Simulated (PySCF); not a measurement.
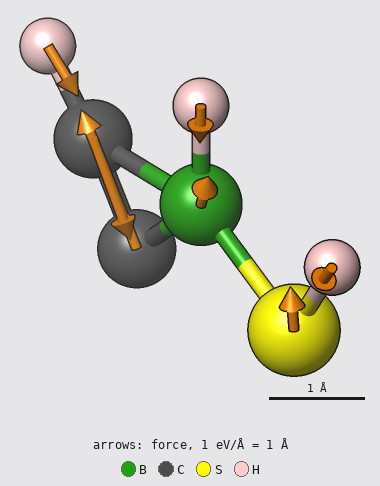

Starting geometry of C2H3BS with the computed forces as orange arrows. A ball-and-stick model, seen from a free direction.



Method: RKS PBE0-D4/def2-TZVP, density fitting in PySCF. 

### Is this structure relaxed? If not, where do the atoms go?

It isn't relaxed: the largest force vector, on a C atom, is 1.63 eV/Å. The final displacements have little in common with the starting forces (cosine between the two patterns 0.24). Over 12 geometry steps the energy falls by 4.74 kJ/mol. The atom that moves furthest after the best rigid fit is an H atom (0.10 Å). Largest moves by element: H 0.10 Å, B 0.06 Å, S 0.06 Å, C 0.05 Å. Some distances before and after: B–C 1.740 → 1.714 Å, B–H 1.226 → 1.201 Å, C–C 1.276 → 1.255 Å, H–S 1.366 → 1.346 Å. Bond angles that change, for instance: B–C–H 126.5° → 123.7°, C–B–S 111.7° → 109.4°, C–B–S 155.5° → 153.2°.

Time and hardware: the PBE0-D4/def2-TZVP run behind this (7 atoms in its input) took 96 s of wall time on 2 threads of AMD EPYC 9B14. The host was shared with other jobs.
